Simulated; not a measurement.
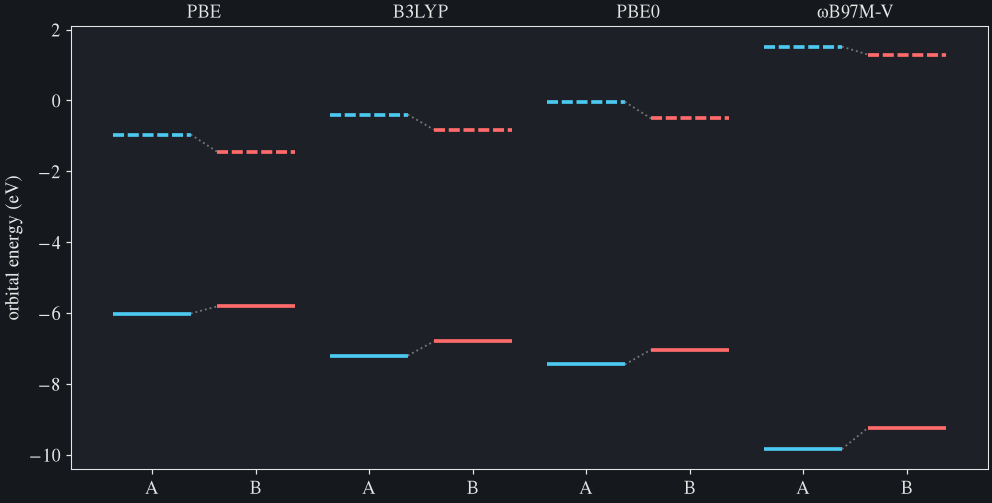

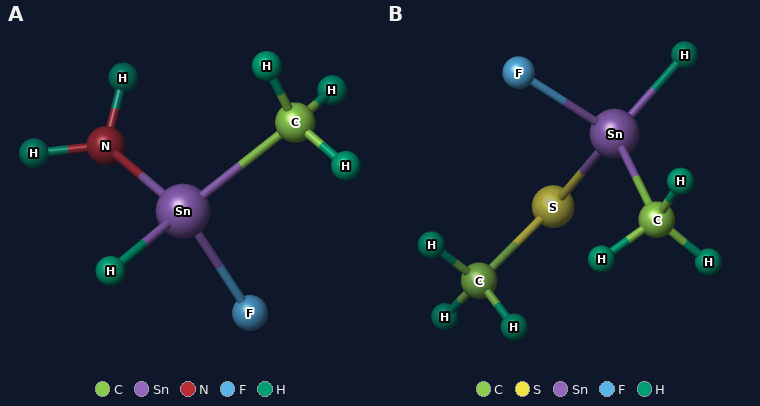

One change: A, CH₆FNSn (SMILES [CH3][Sn@@H]([NH2])[F]), becomes B, C₂H₇FSSn (SMILES C[S][Sn@H]([CH3])[F]). NH₂ on Sn is replaced by CH₃S (bound through S). HOMO (solid) and LUMO (dashed) computed in def2-TZVPP at PBE0-D4/def2-TZVP geometries, both minima by their frequencies, gas phase. Empty levels above zero depend strongly on the basis.

What does the change do to HOMO and LUMO?

PBE: the HOMO rises by 0.20 eV, the LUMO falls by 0.48 eV, and the separation goes from 5.05 to 4.37 eV. B3LYP: the HOMO rises by 0.40 eV, the LUMO falls by 0.43 eV, and the separation goes from 6.80 to 5.98 eV. PBE0: the HOMO rises by 0.41 eV, the LUMO falls by 0.47 eV, and the separation goes from 7.41 to 6.53 eV. ωB97M-V: the HOMO rises by 0.60 eV, the LUMO falls by 0.23 eV, and the separation goes from 11.36 to 10.53 eV.

Do the functionals agree on the effect?

They agree on the direction for both levels; the HOMO shift lies between 0.20 and 0.60 eV and the LUMO shift between −0.48 and −0.23 eV, while the separations themselves differ by up to 6.3 eV between functionals.

Known limits of this run: core potentials past krypton; spin-orbit coupling is left out, and with Sn it can shift these values; one conformer of each flexible molecule.
